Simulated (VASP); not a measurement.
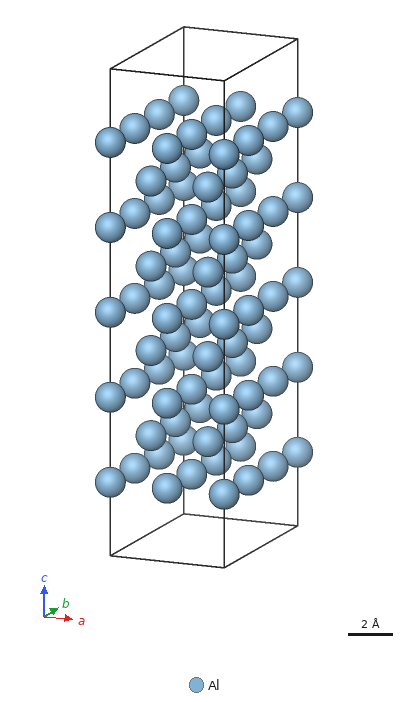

**Figure 1.** The input geometry (spheres-only view of the 2 × 3 repeat of the cell, with the vacuum cut short, seen slightly off an axis).

Workfunction calculation of Al (part 1 of 2)

- system: Al (slab, 9 atoms in the cell)
- method: Kohn-Sham DFT of a periodic cell, r2SCAN, VASP PAW PBE potentials, recommended, no spin polarisation (VASP 6.6.1)

The run did not end well.

## OSZICAR
```
N       E                     dE             d eps       ncg     rms          rms(c)
DAV:   1     0.492140004980E+02    0.49214E+02   -0.91638E+03  1620   0.113E+03
DAV:   2    -0.560581912576E+02   -0.10527E+03   -0.10194E+03  2136   0.164E+02
DAV:   3    -0.617503306019E+02   -0.56921E+01   -0.54280E+01  2312   0.368E+01
DAV:   4    -0.619735565255E+02   -0.22323E+00   -0.21837E+00  2716   0.762E+00
DAV:   5    -0.619847307686E+02   -0.11174E-01   -0.84755E-02  2510   0.121E+00    0.893E+00
DAV:   6    -0.632565836319E+02   -0.12719E+01   -0.22790E+01  2234   0.171E+01    0.575E+00
DAV:   7    -0.625445730871E+02    0.71201E+00   -0.39397E+01  2394   0.253E+01    0.470E+00
DAV:   8    -0.606893086793E+02    0.18553E+01   -0.11832E+01  2228   0.135E+01    0.133E+00
DAV:   9    -0.606300938340E+02    0.59215E-01   -0.48968E-01  2118   0.389E+00    0.694E-01
DAV:  10    -0.605377241574E+02    0.92370E-01   -0.50102E-02  2190   0.139E+00    0.593E-01
DAV:  11    -0.604672027133E+02    0.70521E-01   -0.64919E-03  2140   0.512E-01    0.390E-01
DAV:  12    -0.604112110111E+02    0.55992E-01   -0.22082E-03  2040   0.271E-01    0.323E-01
DAV:  13    -0.601047797740E+02    0.30643E+00   -0.27380E-02  1920   0.864E-01    0.281E-01
DAV:  14    -0.600523848460E+02    0.52395E-01   -0.66808E-03  1972   0.468E-01    0.920E-02
DAV:  15    -0.599152647680E+02    0.13712E+00   -0.50572E-03  1884   0.390E-01    0.785E-02
DAV:  16    -0.598907314422E+02    0.24533E-01   -0.69586E-04  2096   0.160E-01    0.111E-01
DAV:  17    -0.599058378904E+02   -0.15106E-01   -0.15626E-04  1864   0.715E-02    0.155E-01
DAV:  18    -0.596527056991E+02    0.25313E+00   -0.29055E-02  1778   0.974E-01    0.132E-01
DAV:  19    -0.596310545323E+02    0.21651E-01   -0.14633E-03  2096   0.246E-01    0.110E-01
DAV:  20    -0.596307517582E+02    0.30277E-03   -0.11783E-04  2180   0.749E-02    0.104E-01
DAV:  21    -0.596044892152E+02    0.26263E-01   -0.70046E-04  1712   0.168E-01    0.640E-02
DAV:  22    -0.595679989608E+02    0.36490E-01   -0.26241E-03  1812   0.344E-01    0.320E-02
DAV:  23    -0.595681091728E+02   -0.11021E-03   -0.55902E-05  2416   0.419E-02    0.626E-02
DAV:  24    -0.595680509894E+02    0.58183E-04   -0.12080E-06  1526   0.791E-03    0.639E-02
DAV:  25    -0.595715710337E+02   -0.35200E-02   -0.23321E-05  1682   0.338E-02    0.757E-02
DAV:  26    -0.595600904125E+02    0.11481E-01   -0.23223E-04  1660   0.106E-01    0.837E-02
DAV:  27    -0.595465302673E+02    0.13560E-01   -0.42523E-04  1670   0.147E-01    0.124E-01
DAV:  28    -0.595423075385E+02    0.42227E-02   -0.66779E-05  1964   0.561E-02    0.132E-01
DAV:  29    -0.595319725766E+02    0.10335E-01   -0.33339E-04  1636   0.133E-01    0.148E-01
DAV:  30    -0.595270888733E+02    0.48837E-02   -0.11180E-04  1786   0.766E-02    0.153E-01
DAV:  31    -0.595173486244E+02    0.97402E-02   -0.47809E-04  1628   0.165E-01    0.165E-01
DAV:  32    -0.595159934747E+02    0.13551E-02   -0.28469E-05  2066   0.352E-02    0.156E-01
DAV:  33    -0.595098128947E+02    0.61806E-02   -0.29663E-04  1628   0.137E-01    0.134E-01
DAV:  34    -0.595026302483E+02    0.71826E-02   -0.78018E-04  1632   0.209E-01    0.113E-01
DAV:  35    -0.595017985201E+02    0.83173E-03   -0.19576E-05  2138   0.287E-02    0.122E-01
DAV:  36    -0.594994207999E+02    0.23777E-02   -0.11862E-04  1630   0.933E-02    0.110E-01
DAV:  37    -0.594957538503E+02    0.36669E-02   -0.60595E-04  1628   0.199E-01    0.808E-02
DAV:  38    -0.594945190551E+02    0.12348E-02   -0.21128E-04  1660   0.130E-01    0.677E-02
DAV:  39    -0.594935560634E+02    0.96299E-03   -0.14414E-04  1634   0.104E-01    0.648E-02
DAV:  40    -0.594940230046E+02   -0.46694E-03   -0.19106E-04  1628   0.129E-01    0.503E-02
DAV:  41    -0.594921095229E+02    0.19135E-02   -0.45977E-04  1628   0.182E-01    0.422E-02
DAV:  42    -0.594919057875E+02    0.20374E-03   -0.86577E-04  1628   0.257E-01    0.367E-02
DAV:  43    -0.594921301346E+02   -0.22435E-03   -0.83233E-05  1840   0.825E-02    0.409E-02
DAV:  44    -0.594920083071E+02    0.12183E-03   -0.99698E-05  1632   0.926E-02    0.330E-02
DAV:  45    -0.594921947315E+02   -0.18642E-03   -0.12082E-04  1632   0.108E-01    0.314E-02
DAV:  46    -0.594924739122E+02   -0.27918E-03   -0.51426E-04  1628   0.182E-01    0.318E-02
DAV:  47    -0.594925019423E+02   -0.28030E-04   -0.16445E-05  1752   0.407E-02    0.301E-02
DAV:  48    -0.594925274267E+02   -0.25484E-04   -0.59108E-05  1632   0.634E-02    0.303E-02
DAV:  49    -0.594925974500E+02   -0.70023E-04   -0.23846E-05  1636   0.418E-02    0.258E-02
DAV:  50    -0.594924673232E+02    0.13013E-03   -0.32659E-05  1620   0.460E-02    0.202E-02
DAV:  51    -0.594925202456E+02   -0.52922E-04   -0.43217E-05  1628   0.581E-02    0.146E-02
DAV:  52    -0.594920118872E+02    0.50836E-03   -0.42268E-04  1628   0.156E-01    0.674E-03
DAV:  53    -0.594920044773E+02    0.74099E-05   -0.23305E-05  1788   0.483E-02    0.653E-03
DAV:  54    -0.594918844098E+02    0.12007E-03   -0.23899E-05  1628   0.526E-02    0.432E-03
DAV:  55    -0.594918071410E+02    0.77269E-04   -0.80087E-07  1262   0.795E-03    0.385E-03
DAV:  56    -0.594921022113E+02   -0.29507E-03   -0.13701E-04  1628   0.126E-01    0.384E-03
DAV:  57    -0.594919734029E+02    0.12881E-03   -0.16607E-05  1632   0.425E-02    0.564E-03
DAV:  58    -0.594918846785E+02    0.88724E-04   -0.71879E-06  1512   0.269E-02    0.383E-03
DAV:  59    -0.594921284537E+02   -0.24378E-03   -0.48331E-05  1628   0.759E-02    0.231E-03
DAV:  60    -0.594920716281E+02    0.56826E-04   -0.10903E-05  1554   0.354E-02
   1 F= -.59492072E+02 E0= -.59492148E+02  d E =0.227820E-03
```

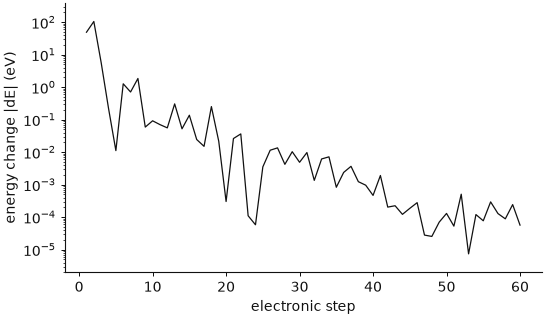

**Figure 2.** Convergence of the self-consistent field: energy change |dE| against the electronic step. It takes 60 electronic steps. The density is held fixed in the first few steps, and dE rises again when its update begins.

## Parts of OUTCAR
```
EDIFF = 1E-6
   ENCUT = 520
   ISIF = 2
   ISMEAR = 1
   LASPH = True
   LREAL = False
   METAGGA = R2SCAN
   NELM = 60
   PREC = Accurate

 ion  position               nearest neighbor table
   1  0.000  0.000  0.241-   2 2.86   2 2.86   2 2.86   2 2.86
   2  0.500  0.500  0.306-   3 2.85   3 2.85   3 2.85   3 2.85   1 2.86   1 2.86   1 2.86   1 2.86

   3  0.000  0.000  0.370-   2 2.85   2 2.85   2 2.85   2 2.85   4 2.86   4 2.86   4 2.86   4 2.86

   4  0.500  0.500  0.436-   5 2.85   5 2.85   5 2.85   5 2.85   3 2.86   3 2.86   3 2.86   3 2.86

   5  0.000  0.000  0.500-   4 2.85   6 2.85   4 2.85   6 2.85   4 2.85   6 2.85   4 2.85   6 2.85

   6  0.500  0.500  0.564-   5 2.85   5 2.85   5 2.85   5 2.85   7 2.86   7 2.86   7 2.86   7 2.86

   7  0.000  0.000  0.630-   8 2.85   8 2.85   8 2.85   8 2.85   6 2.86   6 2.86   6 2.86   6 2.86

   8  0.500  0.500  0.694-   7 2.85   7 2.85   7 2.85   7 2.85   9 2.86   9 2.86   9 2.86   9 2.86

   9  0.000  0.000  0.759-   8 2.86   8 2.86   8 2.86   8 2.86

  LATTYP: Found a simple tetragonal cell.
 ALAT       =     2.8567114000
 C/A-ratio  =    10.9076471638

  Lattice vectors:

 A1 = (   2.8567114000,   0.0000000000,   0.0000000000)
 A2 = (   0.0000000000,   2.8567114000,   0.0000000000)
 A3 = (   0.0000000000,   0.0000000000,  31.1600000000)

Analysis of symmetry for initial positions (statically):
=====================================================================
 Subroutine PRICEL returns:
 Original cell was already a primitive cell.

 Routine SETGRP: Setting up the symmetry group for a
 simple tetragonal supercell.

 Subroutine GETGRP returns: Found 16 space group operations
 (whereof 16 operations were pure point group operations)
 out of a pool of 16 trial point group operations.

The static configuration has the point symmetry D_4h.

Analysis of symmetry for dynamics (positions and initial velocities):
=====================================================================
 Subroutine PRICEL returns:
 Original cell was already a primitive cell.

 Routine SETGRP: Setting up the symmetry group for a
 simple tetragonal supercell.

 Subroutine GETGRP returns: Found 16 space group operations
 (whereof 16 operations were pure point group operations)
 out of a pool of 16 trial point group operations.

The dynamic configuration has the point symmetry D_4h.

 Subroutine INISYM returns: Found 16 space group operations
 (whereof 16 operations are pure point group operations),
 and found     1 'primitive' translations

----------------------------------------------------------------------------------------

                                     Primitive cell

  volume of cell :     254.2905

  direct lattice vectors                    reciprocal lattice vectors
     2.856711400  0.000000000  0.000000000     0.350052861  0.000000000  0.000000000
     0.000000000  2.856711400  0.000000000     0.000000000  0.350052861  0.000000000
     0.000000000  0.000000000 31.160000000     0.000000000  0.000000000  0.032092426

  length of vectors
     2.856711400  2.856711400 31.160000000     0.350052861  0.350052861  0.032092426

  position of ions in fractional coordinates (direct lattice)
     0.000000000  0.000000000  0.240650558
     0.500000000  0.500000000  0.305716339
     0.000000000  0.000000000  0.370429131
     0.500000000  0.500000000  0.435623951
     0.000000000  0.000000000  0.500000000
     0.500000000  0.500000000  0.564376049
     0.000000000  0.000000000  0.629570869
     0.500000000  0.500000000  0.694283661
     0.000000000  0.000000000  0.759349442

  ion indices of the primitive-cell ions
   primitive index   ion index
                 1           1
                 2           2
                 3           3
                 4           4
                 5           5
                 6           6
                 7           7
                 8           8
                 9           9

----------------------------------------------------------------------------------------

 KPOINTS: k-points

Automatic generation of k-mesh.
 Grid dimensions read from file:
 generate k-points for:   16   16    1

 Generating k-lattice:

  Cartesian coordinates                     Fractional coordinates (reciprocal lattice)
     0.021878304  0.000000000  0.000000000     0.062500000  0.000000000  0.000000000
     0.000000000  0.021878304  0.000000000     0.000000000  0.062500000  0.000000000
     0.000000000  0.000000000  0.032092426     0.000000000  0.000000000  1.000000000

  Length of vectors
     0.021878304  0.021878304  0.032092426

  Shift w.r.t. Gamma in fractional coordinates (k-lattice)
     0.000000000  0.000000000  0.000000000

 Subroutine IBZKPT returns following result:
 ===========================================

 Found     45 irreducible k-points:

 Following reciprocal coordinates:
            Coordinates               Weight
  0.000000  0.000000  0.000000      1.000000
  0.062500  0.000000  0.000000      4.000000
  0.125000  0.000000  0.000000      4.000000
  0.187500  0.000000  0.000000      4.000000
  0.250000  0.000000  0.000000      4.000000
  0.312500  0.000000  0.000000      4.000000
  0.375000  0.000000  0.000000      4.000000
  0.437500  0.000000  0.000000      4.000000
  0.500000  0.000000  0.000000      2.000000
  0.062500  0.062500  0.000000      4.000000
  0.125000  0.062500  0.000000      8.000000
  0.187500  0.062500  0.000000      8.000000
  0.250000  0.062500  0.000000      8.000000
  0.312500  0.062500  0.000000      8.000000
  0.375000  0.062500  0.000000      8.000000
  0.437500  0.062500  0.000000      8.000000
  0.500000  0.062500  0.000000      4.000000
  0.125000  0.125000  0.000000      4.000000
  0.187500  0.125000  0.000000      8.000000
  0.250000  0.125000  0.000000      8.000000
  0.312500  0.125000  0.000000      8.000000
  0.375000  0.125000  0.000000      8.000000
  0.437500  0.125000  0.000000      8.000000
  0.500000  0.125000  0.000000      4.000000
 [... further k-points ...]
```

The VASP run behind this lasted 19 min of wall time on 2 MPI ranks of AMD EPYC 9R45 (Zen 5). The command was `mpirun -np 2 vasp_std > vasp.out`. The host was shared with other jobs.
